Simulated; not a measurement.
# NaF: infrared and Raman lines

NaF in the hexagonal space group P6₃/mmc, a = 3.892 Å and c = 4.585 Å. Zone-centre modes computed with PBEsol by linear response (a plane-wave cutoff of 420 eV and 6 × 6 × 4 k-points), at the computed lattice constants. Each line is drawn with a width of 10 cm⁻¹, chosen for the plot; the lines are those of transverse modes, and the longitudinal ones of polar modes lie higher.

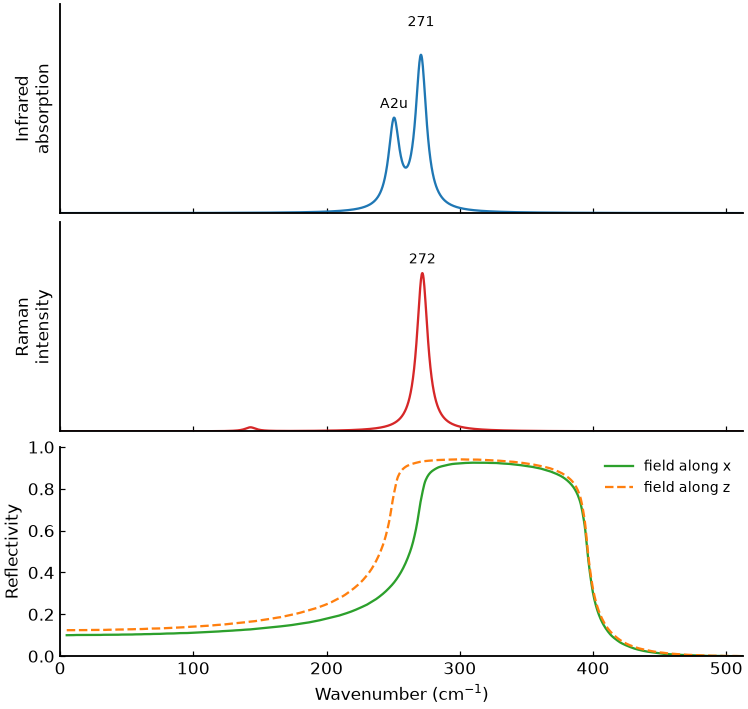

The primitive cell has four atoms, so there are 9 optical modes at the zone centre; they fall on six frequencies. In the infrared spectrum the mode at 270.9 cm⁻¹ is the strongest. In the Raman spectrum the mode at 271.9 cm⁻¹ stands out. The crystal has a centre of inversion, so no mode shows in both spectra. The modes at 237 and 289 cm⁻¹ have next to no strength in either spectrum. With the field along x more than 80 % of the light is reflected from about 275 to 385 cm⁻¹: the reststrahlen band. The reflectivity treats each mode as an oscillator whose damping is assumed to be 2 % of its frequency.

This is a hypothetical crystal: its structure was drawn up for calculations, not measured.

Run time: 2.3 min on 4 threads of Arm Neoverse N1, shared host (DFPT phonons and Raman tensors, PBEsol, NaF, 4 atoms, k-mesh 6×6×4, cutoff 420 eV).
